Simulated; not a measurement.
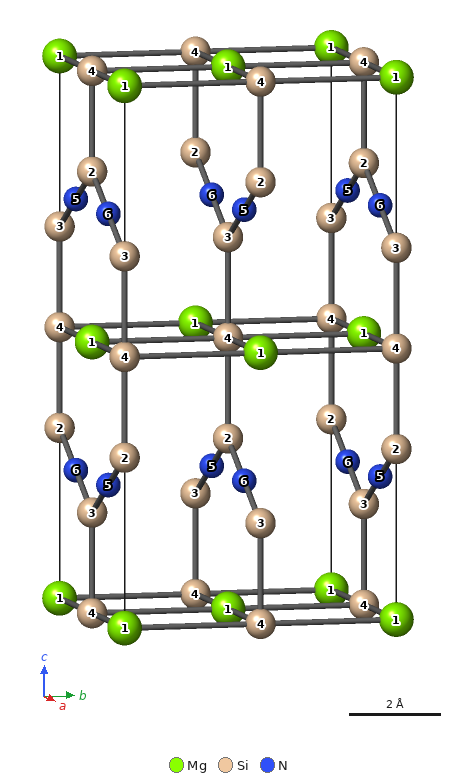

Figure 1. The input geometry (ball-and-stick view of the cell 4 times as large as that of the calculation, set on its symmetry axes, seen slightly off an axis; atoms are numbered from 1 in the order of the input).

MgSi₃N₂: single-point calculation

System: MgSi₃N₂ (6 atoms in the cell).
Method: DFT, PBE, plane waves, PAW, no spin polarisation.

The structure was made by a generator, so it may or may not be a known phase. Figures and captions count atoms from 1; the log counts them from 0 in places.

The input
```yaml
crystal:
  lattice:
    - [0.0, 3.1189296153, 6.0645415946]
    - [2.8503166248, 0.0, 6.0645415946]
    - [2.8503166248, 3.1189296153, 0.0]
  atoms:
    - { symbol: Mg, position: [0.0, 0.0, 0.0] }
    - { symbol: Si, position: [0.3144527958, 0.3144527958, 0.6855472042] }
    - { symbol: Si, position: [0.6855472042, 0.6855472042, 0.3144527958] }
    - { symbol: Si, position: [0.5, 0.5, 0.5] }
    - { symbol: "N", position: [0.5, 0.0, 0.5] }
    - { symbol: "N", position: [0.0, 0.5, 0.0] }
basis:
  ecutwfc: 420
kpoints:
  mp_grid: { grid: [10, 10, 10], shift: [0.5, 0.5, 0.5] }
hamiltonian:
  xc: pbe
scf:
  occupations: { method: gaussian, width: 0.1 }
output:
  forces: true
  eigenvalues: true
  stress: true
```

Machine: 1 thread of AMD EPYC (Zen 3), 189 GiB of memory available, shared host.

Run as:
```bash
dft run input.yaml --threads 1 --pin off --max-ram 2560MiB --backend cpu --events-out ev --progress --plain --runs-dir out
```

The program's output
```
Warning: crystal.symmetry: narrowed to the stabiliser of the k-point mesh — unitary ops 8 → 2; excluded 6 operations that carry a point of the 10×10×10 mesh (shift [0.5, 0.5, 0.5]) off the mesh (the run samples exactly the mesh kpoints.mp_grid names, as under crystal.symmetry.detect: false, and its converged state has the mesh's symmetry, not the crystal's; ε∞, the Born charges and the force constants of a linear response (`dielectric:` by the response, `phonons.method: dfpt`) are averaged over those of the crystal's operations that the state keeps within a tolerance, where `mesh_tensors`, `unaveraged_element` or `gamma_mean_max_change_ev_ang2` stands beside them; a row that `dielectric.field_direction` solves alone is averaged likewise, with nothing beside; a Γ-centred mesh of equal divisions is mapped onto itself by every operation and keeps the whole group, as does a half-shifted one under kpoints.further_shifts: images)
Engine: dft, x86_64-unknown-linux-gnu
Pseudopotentials: kind: paw
Pseudopotential: Mg, paw, valence charge 10, recommended cutoff 420 eV (normal), Mg.paw
Pseudopotential: Si, paw, valence charge 4, recommended cutoff 420 eV (normal), Si.paw
Pseudopotential: N, paw, valence charge 5, recommended cutoff 420 eV (normal), N.paw
Functional definition: PBE
  parameter kappa = 0.804
  parameter beta = 0.06672455060314922
  exchange = pbe_x(kappa = kappa, mu = beta*pi^2/3)
  correlation = pbe_c(beta = beta)
Crystal: 6 atoms, lattice volume = 107.827 Å³
Basis set: ecut = 420 eV, 2107 PW (Γ), exchange–correlation on 96×90×60 points (8 copies of the dense FFT grid, shifted against one another)
Bands: 22, of which v1, the nominal top of the filled ones, is band 16 counted from 1 (15 counted from 0)
Symmetry: 2 space group operations
k-points: 500 of 1000
Non-local potential: Mg, projectors of the file, l = 0: 3, l = 1: 2, l = 2: 1
Non-local potential: Si, projectors of the file, l = 0: 2, l = 1: 2, l = 2: 2
Non-local potential: N, projectors of the file, l = 0: 2, l = 1: 2, l = 2: 1
PAW form: soft (Blöchl's): semilocal exchange-correlation on the pseudo side does not see the compensation charge
PAW one-centre angular grid: Mg, 110 points (default); XC on 64 Gauss nodes
PAW one-centre angular grid: Si, 110 points (default); XC on 64 Gauss nodes
PAW one-centre angular grid: N, 110 points (default); XC on 64 Gauss nodes
Initial density: superposition of atomic densities (neutral atoms: chi_scale 0, normalization atom), corrected by the library's trained network
Initial wavefunctions: pseudopotential atomic-orbital guess
Functional: x = pbe(κ = 0.804, μ = 0.2195149727645171), c = pbe(β = 0.06672455060314922)
SCF iter   1: F=—  HF=-4598.164090 eV  |F-HF|=—  |Δ(HF+E_count)|=         —  Δρ=3.58e-3  dr2=1.55e-2  ethr=1.77e-3  ⟨swp⟩=6.9  Hψ=64712  notcnv=0
preconditioner: auto → Kerker (q_TF=auto, 2.228 Å⁻¹)  [metal: Δε(μ)=0.012 eV  Ē_g=9.335 eV  σ=0.100 eV  W_gap=0.07  n_scr=24 (ndim 8)  ℏωp=17.5 eV  f_vac=0.000  D(μ)=1.13/eV (n_scr^D=2)]
SCF iter   2: F=—  HF=-4598.164171 eV  |F-HF|=—  |Δ(HF+E_count)|=   8.14e-5  Δρ=2.04e-3  dr2=5.63e-3  ethr=4.84e-5  ⟨swp⟩=1.2  Hψ=15759  notcnv=0
SCF iter   3: F=—  HF=-4598.164454 eV  |F-HF|=—  |Δ(HF+E_count)|=   2.82e-4  Δρ=7.91e-4  dr2=9.07e-4  ethr=1.76e-5  ⟨swp⟩=2.9  Hψ=18376  notcnv=0
SCF iter   4: F=—  HF=-4598.164307 eV  |F-HF|=—  |Δ(HF+E_count)|=   1.46e-4  Δρ=2.58e-4  dr2=1.27e-4  ethr=2.83e-6  ⟨swp⟩=2.8  Hψ=18619  notcnv=0
SCF iter   5: F=—  HF=-4598.164310 eV  |F-HF|=—  |Δ(HF+E_count)|=   2.96e-6  Δρ=1.10e-4  dr2=1.82e-5  ethr=3.98e-7  ⟨swp⟩=2.0  Hψ=18255  notcnv=0
SCF iter   6: F=—  HF=-4598.164334 eV  |F-HF|=—  |Δ(HF+E_count)|=   2.39e-5  Δρ=4.73e-5  dr2=4.13e-6  ethr=5.67e-8  ⟨swp⟩=2.1  Hψ=18022  notcnv=0
SCF iter   7: F=—  HF=-4598.164334 eV  |F-HF|=—  |Δ(HF+E_count)|=   4.05e-7  Δρ=1.59e-5  dr2=6.05e-7  ethr=1.29e-8  ⟨swp⟩=2.9  Hψ=19128  notcnv=0
SCF iter   8: F=-4598.164334 eV  HF=-4598.164334 eV  |F-HF|=1.98e-8  |Δ(HF+E_count)|=   3.96e-8  Δρ=5.35e-6  dr2=3.17e-8  ethr=3.13e-10  ⟨swp⟩=8.1  Hψ=56022  notcnv=0
SCF 1 converged in 8 iterations: F = -4598.164334 eV  dr2 = 3.17e-8
  greatest PAW one-centre occupation: 1.000 electrons in one spin orbital (limit 2), on the Mg atom at site 0 (counted from 0), in its partial waves of l = 0
```

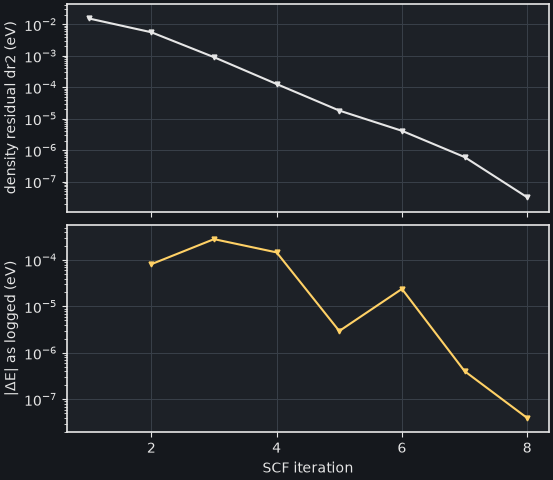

Figure 2. Convergence of the self-consistent field: density residual dr2 and size of the energy change against the SCF iteration. The residual falls at every step.

```
SCF converged after 8 iterations
Free energy (F): -4598.164334 eV
Harris-Foulkes:  -4598.164334 eV  (|F-HF|=1.98e-8)
Internal energy: -4598.158405 eV  (E = F + TS)
E sigma→0 (E₀):  -4598.161369 eV
Entropy (-TS):   -0.005929 eV (-0.988 meV/atom)
Fermi energy:    5.385970 eV
--- Per-component energies (eV) ---
  E_band       = -396.075434
  E_kinetic    = 463.121911
  E_local      = -2438.839724  (includes V_loc(G=0)·N_el)
  E_nonlocal   = 264.012474
  E_hartree    = 860.326414
  E_xc         = -312.982004
  E_vxc        = -328.005722  (∫ρ·V_xc dr)
  E_paw        = -2087.372956  (= ΣΔE_a)
  E_vpaw       = -77.017109  (= ΣTr[D̂ρ^β])
  E_aug_tail   = 0.000217  (compensation charges beyond the density's cutoff)
  E_ewald      = -1346.424737
  E_smearing   = -0.005929  (= −TS)
  E_closure    = -0.000000  (closes the sum)
  Σ components = -4598.164334   (vs F -4598.164334, Δ=0.00e0)
--- Forces (eV/Å), atoms counted from 1 ---
  atom   1  Mg     0.00000000     0.00000000     0.00000000
  atom   2  Si    -0.00008628     0.00078613     0.01736378
  atom   3  Si     0.00008628    -0.00078613    -0.01736378
  atom   4  Si     0.00000000     0.00000000     0.00000000
  atom   5  N      0.00000000     0.00000000     0.00000000
  atom   6  N      0.00000000     0.00000000     0.00000000
  max |Σ_I F_I| component: 0.00e0 eV/Å
--- Stress (GPa, compression-positive) ---
       -0.042994       0.106589       0.000567
        0.106589       0.022865       0.002299
        0.000567       0.002299      -0.065390
  P = ⅓ Tr σ = -0.0285 GPa (-0.285 kbar)
--- Band table (eV; the first three rows and the last of 500) ---
  k-point 0: bands = ["-71.3341", "-38.1400", "-38.0807", "-38.0467", "-11.2478", "-9.2662", "-4.6467", "-3.6443", "-0.8956", "-0.4075", "2.1357", "2.7236", "3.2998", "3.5799", "4.5552", "5.0227", "5.2465", "5.7046", "6.5419", "8.9524", "9.7438", "10.3510"]
  k-point 1: bands = ["-71.3341", "-38.1400", "-38.0807", "-38.0468", "-11.1683", "-9.3891", "-4.4924", "-3.6078", "-1.0398", "-0.3079", "1.9692", "2.4497", "2.9890", "3.4932", "4.2348", "5.4064", "5.5236", "5.5897", "7.0779", "9.3136", "9.5852", "10.5366"]
  k-point 2: bands = ["-71.3341", "-38.1400", "-38.0808", "-38.0468", "-11.0129", "-9.6111", "-4.2766", "-3.4839", "-1.2798", "-0.0965", "1.7464", "1.9224", "2.6767", "3.2582", "3.9182", "5.4306", "5.8340", "6.1735", "7.7148", "9.0176", "10.3009", "10.3485"]
  k-point 499: bands = ["-71.3341", "-38.1400", "-38.0809", "-38.0469", "-10.4369", "-10.2829", "-4.0495", "-3.0243", "-1.7091", "0.5070", "0.9617", "1.5101", "2.2946", "2.4887", "3.5254", "5.3441", "6.5660", "7.1461", "8.5751", "9.3050", "9.3767", "9.9692"]
```

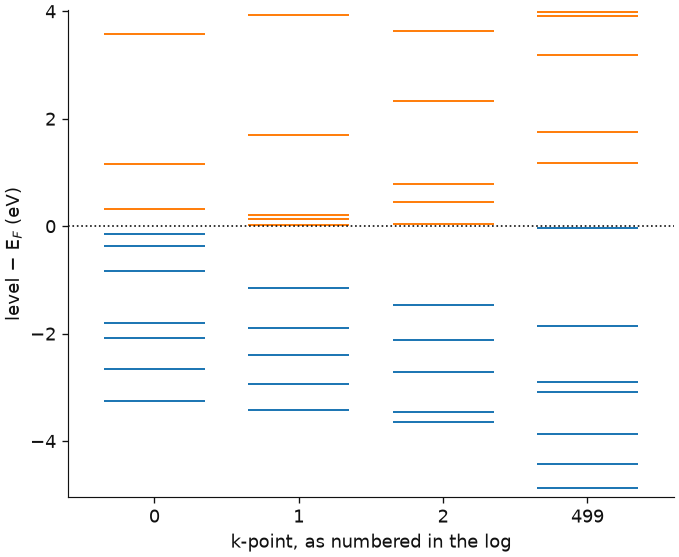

Figure 3. Kohn–Sham levels near the Fermi level (dotted) at the few k-points that the log prints; levels within 0.02 eV of each other stand side by side. The system is metallic on the full mesh.

Key numbers

| quantity | value |
| --- | --- |
| outcome | converged |
| space group (tolerance 0.01 Å) | Fmmm (69) |
| electrons treated | 32 |
| free energy | −4598.1643 eV |
| Fermi energy | 5.386 eV |
| gap on the k-point mesh | none (metallic) |
| pressure | −0.03 GPa |
| largest force (length of the vector) | 0.017 eV/Å |
| wall time | 1.8 min |
| peak memory | 1.1 GiB |

Settings chosen away from the usual ones: kpoints.mp_grid.shift set to [0.5, 0.5, 0.5]. The program warns: the k-point mesh lowers the symmetry that the run can use.
